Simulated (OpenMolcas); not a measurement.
**C2H10OSi2: energy and gradient calculation (part 1 of 3)**

C2H10OSi2, computed with CASSCF/ANO-XS-VDZ, DKH2 (OpenMolcas 26.06).

The geometry comes from this level: PBE0-D4/def2-TZVP.

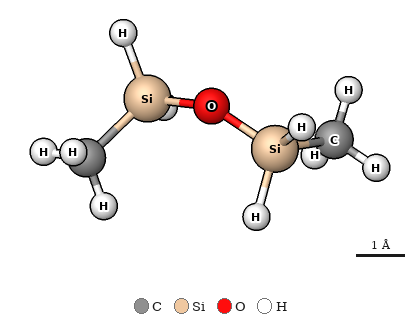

*The structure (ball-and-stick view, seen at a tilt).*

Bond lengths as drawn: C–H 1.09 Å, C–Si 1.86 Å, H–Si 1.49 Å and O–Si 1.64 Å.

### Input
```
&GATEWAY
Coord
15
angstrom
C       -2.625720       0.310300      -0.248710
Si      -1.173950      -0.669330      -0.875010
O        0.204290       0.210220      -0.800740
Si       1.347440       0.853310       0.178220
C        2.479970      -0.466230       0.838180
H       -2.484490       0.598240       0.795950
H       -2.766780       1.219460      -0.837920
H       -3.541630      -0.283550      -0.315050
H       -1.013500      -1.909330      -0.062520
H       -1.378520      -1.057260      -2.294720
H        2.111540       1.845700      -0.621250
H        0.686300       1.563810       1.310310
H        1.926560      -1.199290       1.430200
H        2.981860      -0.993370       0.023410
H        3.246620      -0.022690       1.479650
Basis
ANO-XS-VDZ
Group
NoSym
RICD
&SEWARD
Relativistic
R02E00
&RASSCF
FileOrb
$CurrDir/step2.RasOrb
Spin
1
Nactel
2 0 0
Inactive
28
Ras2
2
CIRoot
3 3 1
RlxRoot
1
OrbListing
Nothing
&ALASKA
```

Hardware: 1 thread of Arm Neoverse N1, 16 GiB of memory available, shared host.

Launched with:
```bash
export MOLCAS_MEM=1860
pymolcas step4.input > step4.log
```

### Log
```
--- Start Module: gateway ---

                                              &GATEWAY

                       available to each process: 1.9 GB of memory, 1 thread

++    Symmetry information:
      ---------------------

                    Character Table for C1

                             E
                    a        1  x, y, xy, Rz, z, xz, Ry, yz, Rx, I
--

++    Basis set information:
      ----------------------

      Basis set label: C.ANO-XS...3S2P.

      Electronic valence basis set:
      ------------------
      Associated Effective Charge   6.000000 au
      Associated Actual Charge      6.000000 au
      Nuclear Model: Finite nucleus - Gaussian distribution
        Gaussian exponent, Xi/bohr**(-2):  6.80775E+08

      Shell  nPrim  nBasis  Cartesian Spherical Contaminant
         s       8       3        X
         p       4       2        X

      Basis set label: SI.ANO-XS...4S3P.

      Electronic valence basis set:
      ------------------
      Associated Effective Charge  14.000000 au
      Associated Actual Charge     14.000000 au
      Nuclear Model: Finite nucleus - Gaussian distribution
        Gaussian exponent, Xi/bohr**(-2):  4.34677E+08

      Shell  nPrim  nBasis  Cartesian Spherical Contaminant
         s      11       4        X
         p       7       3        X

      Basis set label: O.ANO-XS...3S2P.

      Electronic valence basis set:
      ------------------
      Associated Effective Charge   8.000000 au
      Associated Actual Charge      8.000000 au
      Nuclear Model: Finite nucleus - Gaussian distribution
        Gaussian exponent, Xi/bohr**(-2):  5.86314E+08

      Shell  nPrim  nBasis  Cartesian Spherical Contaminant
         s       8       3        X
         p       4       2        X

      Basis set label: SI.ANO-XS...4S3P.

      Electronic valence basis set:
      ------------------
      Associated Effective Charge  14.000000 au
      Associated Actual Charge     14.000000 au
      Nuclear Model: Finite nucleus - Gaussian distribution
        Gaussian exponent, Xi/bohr**(-2):  4.34677E+08

      Shell  nPrim  nBasis  Cartesian Spherical Contaminant
         s      11       4        X
         p       7       3        X

      Basis set label: C.ANO-XS...3S2P.

      Electronic valence basis set:
      ------------------
      Associated Effective Charge   6.000000 au
      Associated Actual Charge      6.000000 au
      Nuclear Model: Finite nucleus - Gaussian distribution
        Gaussian exponent, Xi/bohr**(-2):  6.80775E+08

      Shell  nPrim  nBasis  Cartesian Spherical Contaminant
         s       8       3        X
         p       4       2        X

      Basis set label: H.ANO-XS...2S.

      Electronic valence basis set:
      ------------------
      Associated Effective Charge   1.000000 au
      Associated Actual Charge      1.000000 au
      Nuclear Model: Finite nucleus - Gaussian distribution
        Gaussian exponent, Xi/bohr**(-2):  2.12482E+09

      Shell  nPrim  nBasis  Cartesian Spherical Contaminant
         s       4       2        X
--

++    Molecular structure info:
      -------------------------

                    ************************************************
                    **** Cartesian Coordinates / bohr, angstrom ****
                    ************************************************

     Center  Label                x              y              z                     x              y              z
        1      C1              -4.961892       0.586382      -0.469994             -2.625720       0.310300      -0.248710
        2      SI2             -2.218444      -1.264850      -1.653529             -1.173950      -0.669330      -0.875010
        3      O3               0.386052       0.397258      -1.513179              0.204290       0.210220      -0.800740
        4      SI4              2.546293       1.612522       0.336787              1.347440       0.853310       0.178220
        5      C5               4.686464      -0.881047       1.583931              2.479970      -0.466230       0.838180
        6      H6              -4.695006       1.130510       1.504128             -2.484490       0.598240       0.795950
        7      H7              -5.228456       2.304445      -1.583439             -2.766780       1.219460      -0.837920
        8      H8              -6.692711      -0.535832      -0.595358             -3.541630      -0.283550      -0.315050
        9      H9              -1.915237      -3.608111      -0.118146             -1.013500      -1.909330      -0.062520
       10      H10             -2.605025      -1.997932      -4.336392             -1.378520      -1.057260      -2.294720
       11      H11              3.990232       3.487868      -1.173992              2.111540       1.845700      -0.621250
       12      H12              1.296919       2.955173       2.476127              0.686300       1.563810       1.310310
       13      H13              3.640671      -2.266330       2.702686              1.926560      -1.199290       1.430200
       14      H14              5.634899      -1.877197       0.044238              2.981860      -0.993370       0.023410
       15      H15              6.135223      -0.042878       2.796133              3.246620      -0.022690       1.479650

                    ***************************************
                    *    InterNuclear Distances / bohr    *
                    ***************************************

               1 C1            2 SI2           3 O3            4 SI4           5 C5            6 H6
    1 C1       0.000000
    2 SI2      3.514872        0.000000
    3 O3       5.452019        3.092847        0.000000
    4 SI4      7.620806        5.911290        3.092876        0.000000
    5 C5       9.973100        7.635850        5.451577        3.514767        0.000000
    6 H6       2.065056        4.673532        5.954742        7.350607        9.595035        0.000000
    7 H7       2.064597        4.669578        5.930009        8.038206       10.885093        3.346007
    8 H8       2.066595        4.655132        7.198745        9.531186       11.591121        3.342957
    9 H9       5.196121        2.817837        4.825457        6.882385        7.342779        5.728299
   10 H10      5.213687        2.807954        4.759623        7.836457        9.458513        6.947434
   11 H11      9.436883        7.833642        4.759940        2.807906        5.213280        9.389506
   12 H12      7.311874        6.871712        4.825678        2.817875        5.196307        6.338560
   13 H13      9.602497        7.369450        5.954894        4.673396        2.065020        9.080670
   14 H14     10.891539        8.058063        5.928667        4.669391        2.064581       10.857463
   15 H15     11.584882        9.543399        7.198393        4.655014        2.066607       10.969957

               7 H7            8 H8            9 H9           10 H10          11 H11          12 H12
    7 H7       0.000000
    8 H8       3.344775        0.000000
    9 H9       6.934178        5.700077        0.000000
   10 H10      5.742089        5.730815        4.567504        0.000000
   11 H11      9.303352       11.430234        9.292055        9.142876        0.000000
   12 H12      7.712590        9.244205        7.754024        9.282717        4.567392        0.000000
   13 H13     10.859294       10.984102        6.373820        9.414318        6.947058        5.727878
   14 H14     11.753636       12.416856        7.747708        9.332784        5.742206        6.934259
   15 H15     12.402572       13.277842        9.274363       11.449327        5.729664        5.700868

              13 H13          14 H14          15 H15
   13 H13      0.000000
   14 H14      3.346000        0.000000
   15 H15      3.342942        3.344843        0.000000

                    *******************************************
                    *    InterNuclear Distances / angstrom    *
                    *******************************************

               1 C1            2 SI2           3 O3            4 SI4           5 C5            6 H6
    1 C1       0.000000
    2 SI2      1.859990        0.000000
    3 O3       2.885084        1.636664        0.000000
    4 SI4      4.032757        3.128120        1.636679        0.000000
    5 C5       5.277537        4.040718        2.884851        1.859935        0.000000
    6 H6       1.092781        2.473127        3.151114        3.889774        5.077474        0.000000
    7 H7       1.092538        2.471034        3.138026        4.253635        5.760143        1.770631
    8 H8       1.093595        2.463390        3.809412        5.043686        6.133757        1.769017
    9 H9       2.749669        1.491135        2.553522        3.642001        3.885631        3.031285
   10 H10      2.758965        1.485905        2.518684        4.146874        5.005230        3.676424
   11 H11      4.993783        4.145385        2.518852        1.485880        2.758749        4.968713
   12 H12      3.869277        3.636354        2.553639        1.491155        2.749767        3.354221
   13 H13      5.081422        3.899745        3.151194        2.473055        1.092761        4.805283
   14 H14      5.763554        4.264143        3.137315        2.470935        1.092529        5.745522
   15 H15      6.130456        5.050149        3.809225        2.463327        1.093601        5.805051

               7 H7            8 H8            9 H9           10 H10          11 H11          12 H12
    7 H7       0.000000
    8 H8       1.769979        0.000000
    9 H9       3.669409        3.016351        0.000000
   10 H10      3.038583        3.032617        2.417019        0.000000
   11 H11      4.923122        6.048619        4.917144        4.838202        0.000000
   12 H12      4.081327        4.891822        4.103253        4.912202        2.416960        0.000000
   13 H13      5.746491        5.812536        3.372880        4.981843        3.676225        3.031063
   14 H14      6.219756        6.570717        4.099911        4.938696        3.038645        3.669452
   15 H15      6.563158        7.026331        4.907782        6.058723        3.032007        3.016769

              13 H13          14 H14          15 H15
   13 H13      0.000000
   14 H14      1.770627        0.000000
   15 H15      1.769009        1.770015        0.000000

                    **************************************
                    *    Valence Bond Angles / degree    *
                    **************************************
                          Atom centers                 Phi
                      6 H6       1 C1       7 H7       108.24
                      6 H6       1 C1       8 H8       108.02
                      7 H7       1 C1       8 H8       108.12
                      9 H9       2 SI2     10 H10      108.56
                     11 H11      4 SI4     12 H12      108.56
                     13 H13      5 C5      14 H14      108.24
                     13 H13      5 C5      15 H15      108.02
                     14 H14      5 C5      15 H15      108.12
--

            Nuclear Potential Energy            301.86728646 au

--- Stop Module: gateway /rc=_RC_ALL_IS_WELL_ ---

--- Start Module: seward ---

                                              &SEWARD

                       available to each process: 1.9 GB of memory, 1 thread

               SEWARD will generate:
                  Multipole Moment integrals up to order  2
                  Kinetic Energy integrals
                  Nuclear Attraction integrals (finite nuclei - Gaussian type)
                  One-Electron Hamiltonian integrals
                  Velocity integrals
                  Relativistic Douglas-Kroll-Hess integrals:
                    - Parametrization         : EXP
                    - DKH order of Hamiltonian: 2
                    - DKH order of Properties : 0
                         - multipole moment operators
                         - electric potential operators
                         - contact operators
                  Orbital angular momentum around (  0.1094   0.1140  -0.4333 )
                  Velocity quadrupole around (  0.1094   0.1140  -0.4333 )
                  RI decomposed two-electron repulsion integrals stored Cholesky style
                   - acCD auxiliary basis
                   - CD Threshold:   1.00E-04

                   Integrals are discarded if absolute value <: 1.00E-14
                   Integral cutoff threshold is set to       <: 1.00E-16

            Nuclear Potential Energy            301.86728646 au

      Basis set specifications :
      Symmetry species         a
      Basis functions           73

--- Stop Module: seward /rc=_RC_ALL_IS_WELL_ ---
--- Module seward spent 1 second ---

--- Start Module: rasscf ---

                                              &RASSCF

                       available to each process: 1.9 GB of memory, 1 thread

      Header of the ONEINT file:
      --------------------------

      OrdInt status: non-squared
```

The OpenMolcas run behind this (15 atoms in its input) took 9.9 s of wall time on one thread of Arm Neoverse N1. The machine was shared, so the time is rough.
